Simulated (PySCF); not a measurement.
## Electronic structure of C₃H₈GaNO in real space

Input file:

```
{"job": {"kind": "uv", "xc": "wB97X-D", "basis": "def2-SVPD", "nstates": 8, "ntriplets": 3}, "charge": 0, "multiplicity": 1}
N      1.968787     0.194709     0.561574
Ga     0.410949    -1.249503     0.055698
C     -0.525846    -0.708129    -1.653751
C     -1.411855     0.016277    -0.956352
C     -1.178848    -0.001986     0.539758
O     -0.637459     1.265271     1.000460
H      2.625734     0.521336    -0.142929
H      1.313448     0.954019     0.775966
H      2.484332    -0.023090     1.412049
H      1.154760    -2.548854     0.574855
H     -0.577819    -0.773908    -2.737418
H     -2.225459     0.599679    -1.378461
H     -2.107985    -0.198987     1.092345
H     -1.293417     1.952693     0.834040
```

Launched as:

```sh
OMP_NUM_THREADS=1 python probes_run.py task.json out
```

Geometry: GFN2-xTB.

Level of theory: wB97X-D/def2-SVPD, SCF density, gas phase in PySCF 2.14.0.

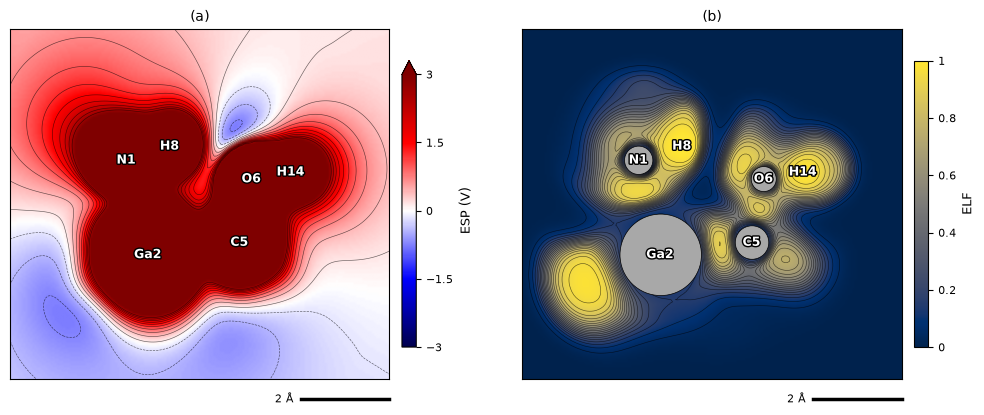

Figure 1. (a) electrostatic potential; (b) ELF on the plane of atoms Ga2, N1 and H8. Grey discs cover the atomic cores in the ELF map.

Q: Describe what can be read from this map.

A: The section cuts through N, Ga, C, O and H sites. C–O (1.45 Å): the ELF peaks at about 0.90 between the atoms; a polar covalent bond. Ga–N (2.18 Å): the ELF peaks at about 0.95 in the valence shell of N, 0.7 Å from its nucleus, and is about 0.30 at the midpoint. O–H (0.96 Å): the ELF climbs to about 1 towards the hydrogen, as it does in any bond to H: an ordinary covalent bond to hydrogen. C–Ga (2.08 Å): the ELF peaks at about 0.90 in the valence shell of C, 0.7 Å from its nucleus, and is about 0.60 at the midpoint. In this plane, outside the dense part of the molecule, the potential is most negative (−0.8 V) near H10, which lies off the plane.

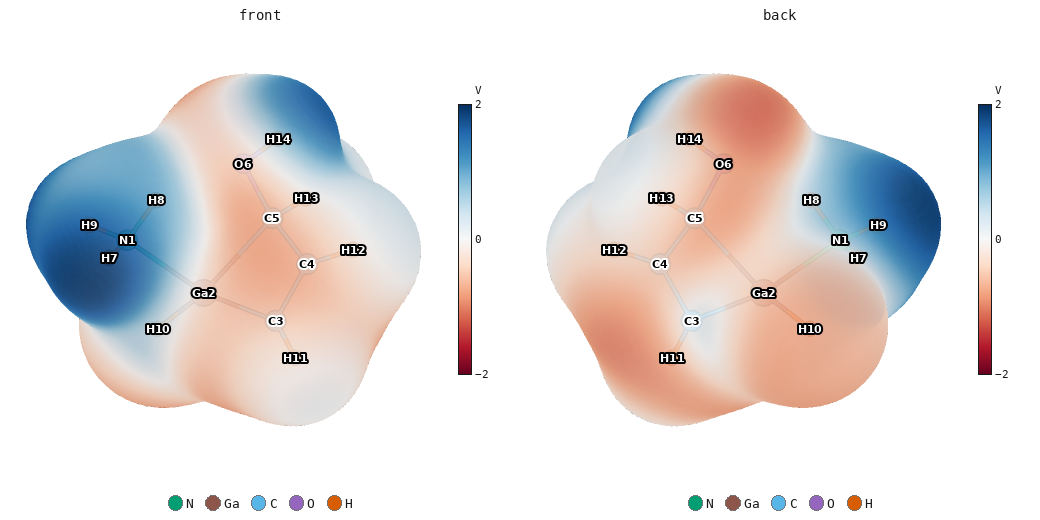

Figure 2. The molecular electrostatic potential painted on the density surface at 0.001 e/bohr³, seen from the front and from behind; red is negative and blue positive.

Q: Which sites attract a positive test charge, and which a negative one?

A: A positive charge is drawn to the negative regions and a negative charge to the positive ones. The most negative region (about −1.1 V) lies over O6, the most positive (about +1.9 V) over H7 and H9. O6 is a likely acceptor of a hydrogen bond.

The TDDFT wB97X-D/def2-SVPD run behind this (14 atoms in its input) took 87 s on one thread of Arm Neoverse N1, with a peak memory of 0.91 GiB. The host was shared with other jobs.
